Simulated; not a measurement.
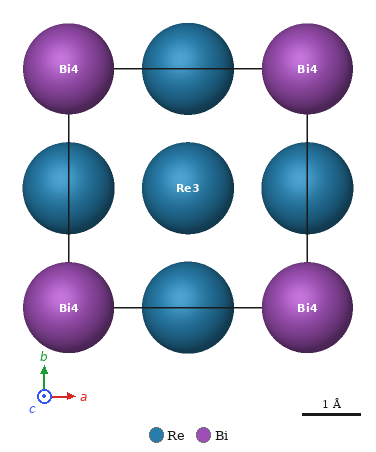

Solid Re₃Bi (built on the Cu3Au (L1_2)_221 type) (coarse preliminary run), before the relaxation. A spheres-only model of the cell of the calculation, seen along the c axis.

Case: Cu3Au (L1_2) type (Pm-3m, No. 221).

The calculation used DFT PBE, scalar-relativistic, plane waves, PAW.

Input
```yaml
crystal:
  lattice:
    - [4.1633065621, 0.0, 0.0]
    - [0.0, 4.1633065621, 0.0]
    - [0.0, 0.0, 4.1633065621]
  atoms:
    - { symbol: Re, position: [0.0, 0.5, 0.5] }
    - { symbol: Re, position: [0.5, 0.0, 0.5] }
    - { symbol: Re, position: [0.5, 0.5, 0.0] }
    - { symbol: Bi, position: [0.0, 0.0, 0.0] }
basis:
  ecutwfc: 420
kpoints:
  mp_grid: { grid: [4, 4, 4] }
hamiltonian:
  xc: pbe
scf:
  occupations: { method: gaussian, width: 0.1 }
  lower_state_search: "off"
output:
  forces: true
  stress: true
  eigenvalues: true
relax:
  adjacent_minimum: "off"
  f_tol: 0.04
  max_steps: 70
  cell: { stress_tol: 0.4 }
```

Command:
```bash
dft run input.yaml --threads 1 --pin off --max-ram 2560MiB --backend cpu --events-out ev --progress --plain --runs-dir out
```

Question: What does the optimiser find from here?

Answer: Over 2 accepted moves (4 points after the start) the energy falls by 27.2 meV per atom. All forces vanish by symmetry, so only the cell relaxes. The pressure goes from −9.86 to −0.06 GPa. The line search rejected the trial step at point 1 of the run. The SCF was repeated once at an unchanged geometry on a basis and grid sized afresh for the cell, which shifted the energy by 0.6 meV per atom at most. The atoms keep their places relative to the cell (all moves are under 0.005 Å). The volume changes by −4.6 %, with a = b = c 4.163 → 4.098 Å (−1.6 %). Some distances before and after: Re1–Bi4 2.944 → 2.898 Å, Re1–Re2 2.944 → 2.898 Å. The space group stays Pm-3m (No. 221).

Final geometry:

```
Re Bi
1.0
     4.09790    0.00000    0.00000
     0.00000    4.09790    0.00000
     0.00000    0.00000    4.09790
Re Bi
3 1
Direct
  0.00000 0.50000 0.50000
  0.50000 0.00000 0.50000
  0.50000 0.50000 0.00000
  0.00000 0.00000 0.00000
```

The end point in the same view:

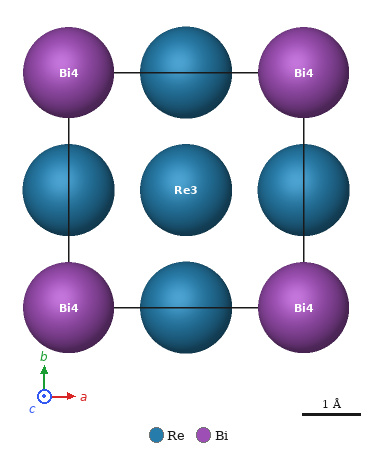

Limits of the set-up: the k-point mesh is coarse for a cell with partly filled bands.

Timing: the PBE cell relaxation behind this (4 atoms in its input) took 7.3 s of wall time on one thread of Arm Neoverse V2, with a peak memory of 0.33 GiB. The host was shared with other jobs. The program was a development build.
